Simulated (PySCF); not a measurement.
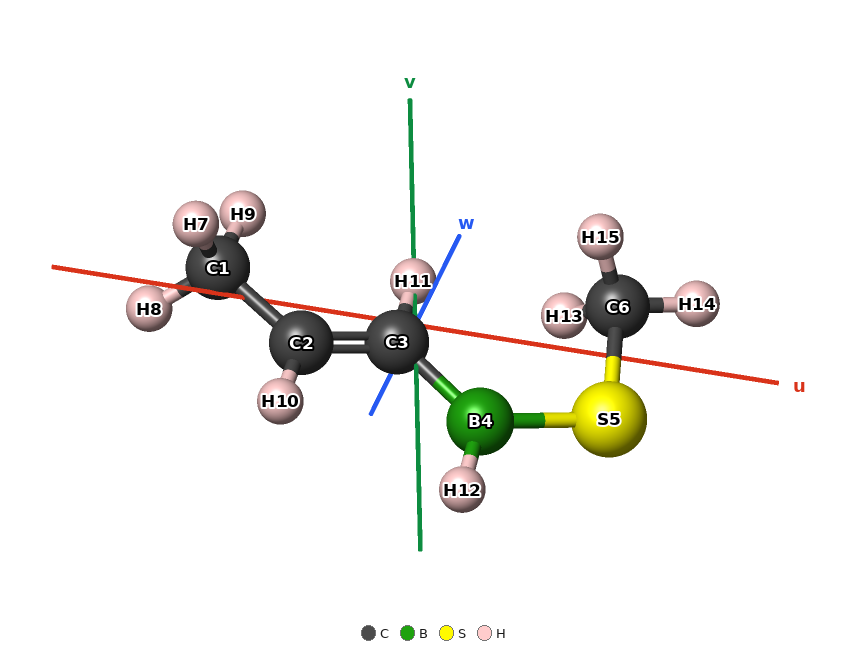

The lines u, v and w are the principal axes of the static dipole polarisability. The computed structure is the end point of a GFN2-xTB optimisation. No frequency run is at hand to confirm it as a minimum. Method: B3LYP/def2-SVPD (PySCF 2.14.0).

Along which axis is the molecule most polarisable, and along which least?

Most along u (close to the long direction C1···S5), least along w.

Give the three principal values.

u 130.2, v 83.1, w 62.2 bohr³; mean 91.8, anisotropy 60.4 bohr³.

The geometry is semi-empirical. Around B such bond lengths and angles can be off by a tenth of an ångström or more and by several degrees, and values that hang on the shape move with them.

Time and hardware: the TDDFT B3LYP/def2-SVPD run behind this (15 atoms in its input) took 42 s of wall time on one thread of Arm Neoverse N1, with a peak memory of 0.8 GiB. The host was shared with other jobs.
